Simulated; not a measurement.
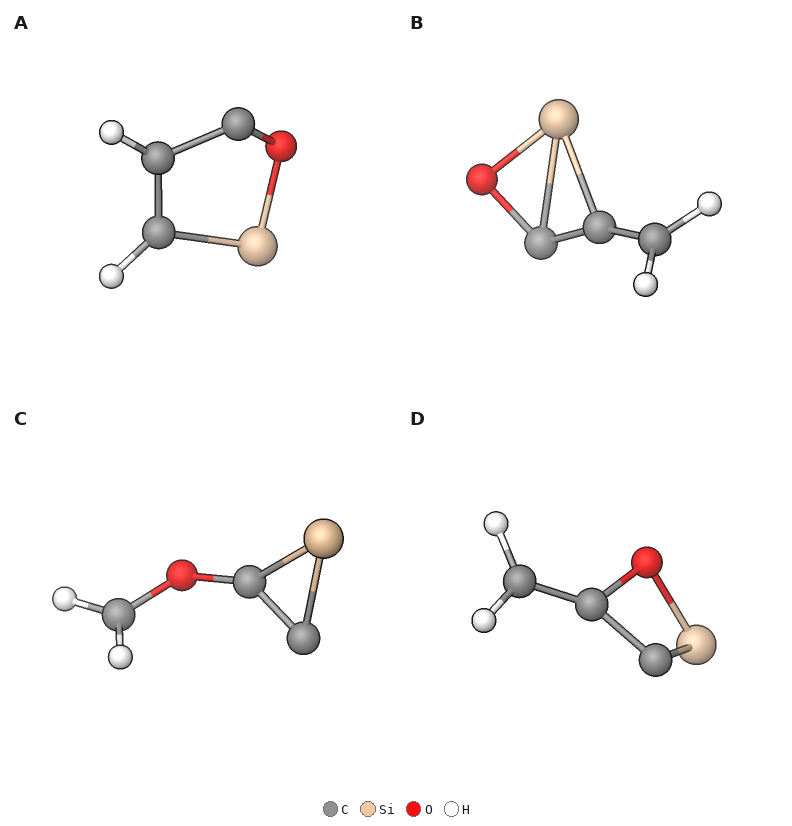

4 stationary structures of one formula. Geometries: PBE0-D4/def2-TZVP. Electronic energies: RHF-CCSD(T) (frozen core)/def2-TZVPP, without zero-point energy. No frequency run is at hand to confirm each as a minimum. Each is one conformer, not always the lowest.

**Which is lowest in energy, and by how much?**

A is lowest; B lies 57.3 kJ/mol above it (C1), D lies 132.7 kJ/mol above it (C1), C lies 279.7 kJ/mol above it (C1).

Cost: 4 timed runs behind this (CCSD(T)/def2-TZVPP; inputs of 7 atoms) took 64 to 87 s of wall time each, on 2 threads of Arm Neoverse V2. The hosts were shared with other jobs. The program was a development build.
